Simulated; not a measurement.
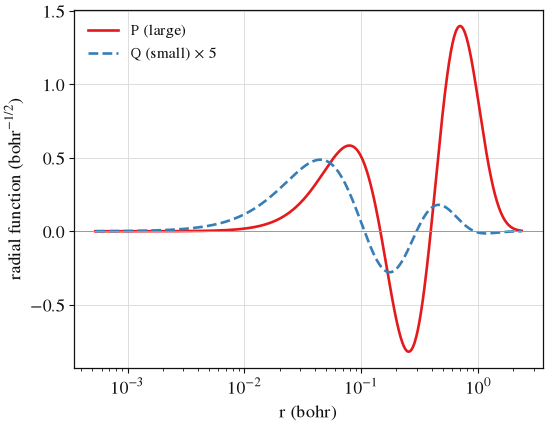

The Am²¹⁺ ion in the configuration [Xe] 4f14 5d6 (open shells shared over both j by 2j + 1). Level of theory: Dirac Kohn-Sham, LDA (Slater exchange, Perdew-Wang correlation), spin-unpolarised, spherical densities, point nucleus. Computed with the in-house radial solver.

The plot shows the large and small radial components of the 5d3/2 spinor.

### Describe it and give its main numbers.

The spinor has κ = 2: the large component has l = 2 and 2 radial nodes (r = 0.146 and 0.394 bohr), the small one has l = 1. The small component carries 0.11 % of the norm; ⟨r⟩ = 0.733 bohr and the eigenvalue is −540.6 eV.

Timing: the run behind this took 0.22 s of wall time on one thread (processor not recorded).
